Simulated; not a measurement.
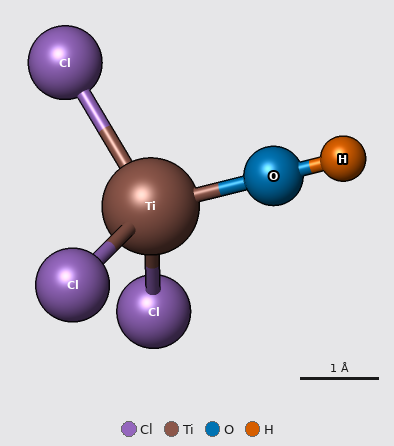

Figure 1. The structure as given in the input (ball-and-stick view, seen at a tilt). Sticks mark near contacts. Bond lengths as drawn: Cl–Ti 2.22 Å, H–O 0.96 Å and O–Ti 1.69 Å.

# Frequency calculation, with input and output: TiHCl3O

- system: TiHCl3O, SMILES Cl[Ti](Cl)(Cl)O
- method: HF/3-21G, RHF

The geometry was optimised with HF/3-21G.

## The input
```yaml
basis:
  gaussian: {orbitals: 3-21G.json}
crystal:
  periodic: [false, false, false]
  atoms:
    - {symbol: Cl, position_ang: [-1.681699, -0.909544, 1.387913]}
    - {symbol: Ti, position_ang: [-0.061411, -0.349192, -0.023524]}
    - {symbol: Cl, position_ang: [1.790916, -1.459953, 0.492802]}
    - {symbol: Cl, position_ang: [-0.675709, -0.852101, -2.097461]}
    - {symbol: O, position_ang: [0.231055, 1.314012, 0.088353]}
    - {symbol: H, position_ang: [0.396869, 2.256768, 0.151907]}
hamiltonian: {xc: hf}
phonons: {temperatures: {t_min: 298.15, t_max: 298.15, t_step: 1}}
```

Hardware: 1 thread of Intel Xeon (Granite Rapids), 64 GiB of memory available, shared host.

Launched with:
```bash
dft run job.yaml --threads 1 --pin off --max-ram 3480MiB --events-out events.jsonl --progress --plain --runs-dir runs
```

## Output
```
Functional definition: HF
  name "HF"
  exchange = exact_x
  correlation = 0
907 factors; integrals over basis functions are off by at most 2.7e-4 eV
mean field evaluation 1: about -62345.4906 eV, gradient 5.4e1 eV
mean field evaluation 2: about -62345.5564 eV, gradient 5.4e1 eV
mean field evaluation 4: about -62354.7039 eV, gradient 9.2e0 eV
mean field evaluation 8: about -62354.8736 eV, gradient 7.6e-1 eV
mean field -62354.87821518 eV, -2291.4995087536 hartree, gradient 6.4e-5 eV, S^2 0.000000; 0 other end points of the search recorded, 0 dependent functions left out
the calculation of the forces begins
reference -62354.87821518 eV, -2291.4995087536 hartree; 41, 41 occupied and 38, 38 virtual orbitals, 907 factors
these checks for a lower state are left out or cut short: stability, starts, cluster_reference, orbital_swaps, neighbouring_geometries, increment
907 factors; integrals over basis functions are off by at most 2.7e-4 eV
mean field evaluation 16: about -62354.7527 eV, gradient 1.3e-3 eV
mean field -62354.87818904 eV, -2291.4995077926 hartree, gradient 2.1e-6 eV, S^2 0.000000; 0 other end points of the search recorded, 0 dependent functions left out
[... from here on the field's lines of each further geometry are left out, up to the last ...]
the calculation of the forces begins
reference -62354.87821159 eV, -2291.4995086216 hartree; 41, 41 occupied and 38, 38 virtual orbitals, 907 factors
these checks for a lower state are left out or cut short: stability, starts, cluster_reference, orbital_swaps, neighbouring_geometries, increment
907 factors; integrals over basis functions are off by at most 2.7e-4 eV
mean field -62354.87821216 eV, -2291.4995086425 hartree, gradient 2.1e-6 eV, S^2 0.000000; 0 other end points of the search recorded, 0 dependent functions left out
the calculation of the forces begins
reference -62354.87821216 eV, -2291.4995086425 hartree; 41, 41 occupied and 38, 38 virtual orbitals, 907 factors
Total energy: -62354.87821518 eV, -2291.4995087536 hartree
Atom 0 at    -1.681699    -0.909544     1.387913 Å, force     0.000040     0.000026    -0.000007 eV/Å
Atom 1 at    -0.061411    -0.349192    -0.023524 Å, force     0.000023    -0.000270    -0.000015 eV/Å
Atom 2 at     1.790916    -1.459953     0.492802 Å, force    -0.000080     0.000046    -0.000006 eV/Å
Atom 3 at    -0.675709    -0.852101    -2.097461 Å, force     0.000029     0.000100     0.000044 eV/Å
Atom 4 at     0.231055     1.314012     0.088353 Å, force     0.000012     0.000097     0.000086 eV/Å
Atom 5 at     0.396869     2.256768     0.151907 Å, force    -0.000024     0.000001    -0.000103 eV/Å
Dipole moment:     0.178190     1.013320     0.068211 e Å
Vibrations: 126.08 126.08 154.18 189.89 189.89 397.79 461.44 461.45 543.13 543.14 1030.62 3999.55 cm⁻¹, zero-point energy 0.509775 eV
```

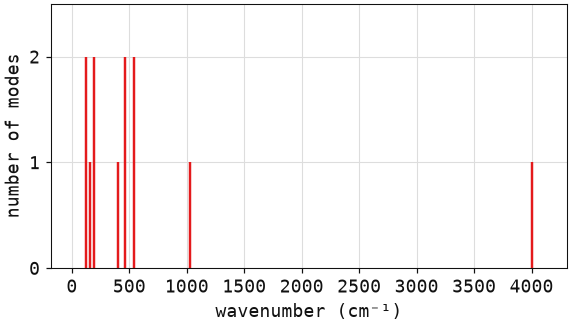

Figure 2. Harmonic vibrational wavenumbers from the force constants; neighbouring modes closer than 18 cm⁻¹ are counted in one stick. 12 modes from 126 to 4000 cm⁻¹, none imaginary.

## Results in brief

- outcome: converged
- total energy: −2291.499509 hartree
- basis functions: 79
- largest force: 0.000 eV/Å
- zero-point energy: 0.018734 hartree
- dipole moment: 4.95 D
- wavenumbers, lowest and highest: 126 and 4000 cm⁻¹
- wall time: 36 s
- peak memory: 0.19 GiB
